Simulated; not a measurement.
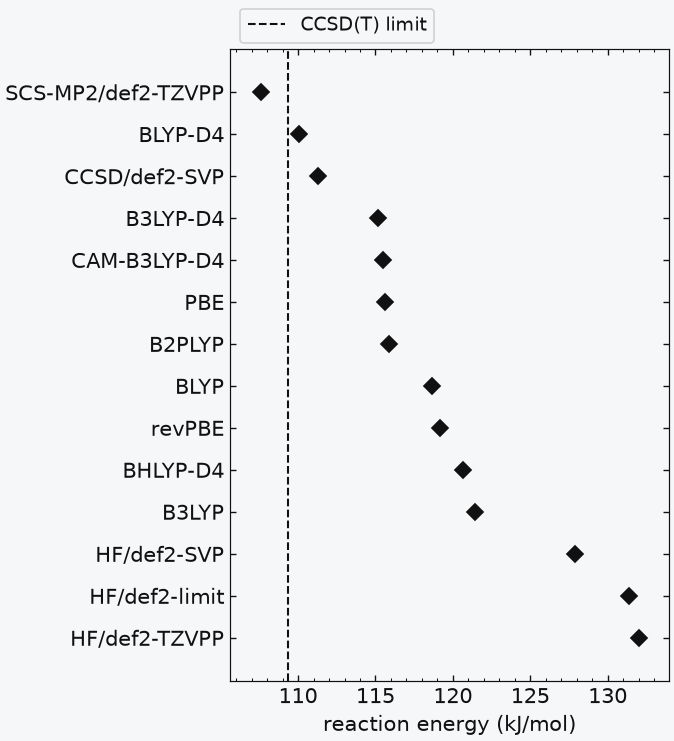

Electronic reaction energy of GeHSeClF₂ ([F][Ge]([F])([Cl])[SeH]) + CH₄OS₂ (OC(S)S) → CH₄OS₂Se (OC(S)(S)[SeH]) + GeHClF₂ ([F][GeH]([F])[Cl]) (SMILES in brackets) at several levels (functionals in def2-TZVPP unless a basis is named), isolated molecules at PBE0-D4 triple-zeta geometries, minima by their frequencies, no zero-point or thermal terms. The line is frozen-core CCSD(T) at the basis limit (MP2 extrapolated from triple and quadruple zeta, plus CCSD(T) less MP2 in a smaller set). B2PLYP holds a correlation term that converges slowly with the basis, so part of the distance to the limit is basis error. No dispersion term is added to PBE, B2PLYP, BLYP, revPBE and B3LYP. The distance of SCS-MP2/def2-TZVPP, CCSD/def2-SVP and HF/def2-SVP to the limit includes basis error.

**What do zero-point energy and temperature add?**

Zero-point change −9.1 kJ/mol; at 298.15 K and 1 bar the CCSD(T) limit plus thermal terms gives an enthalpy of reaction of 99.3 and a free energy of 102.5 kJ/mol (harmonic PBE0-D4 modes, ideal gas).

**Give the values.**

| level | kJ/mol | less CCSD(T) limit |
| --- | --- | --- |
| SCS-MP2/def2-TZVPP | 107.6 | −1.8 |
| BLYP-D4 | 110.0 | 0.7 |
| CCSD/def2-SVP | 111.3 | 1.9 |
| B3LYP-D4 | 115.1 | 5.8 |
| CAM-B3LYP-D4 | 115.5 | 6.1 |
| PBE | 115.6 | 6.3 |
| B2PLYP | 115.8 | 6.5 |
| BLYP | 118.6 | 9.3 |
| revPBE | 119.2 | 9.9 |
| BHLYP-D4 | 120.6 | 11.3 |
| B3LYP | 121.4 | 12.1 |
| HF/def2-SVP | 127.9 | 18.5 |
| HF/def2-limit | 131.4 | 22.0 |
| HF/def2-TZVPP | 132.0 | 22.7 |
| CCSD(T) limit | 109.3 | 0.0 |

Note: no scalar relativity up to krypton; outer-core shells are correlated without core-valence functions, which makes the correlated values less sure.
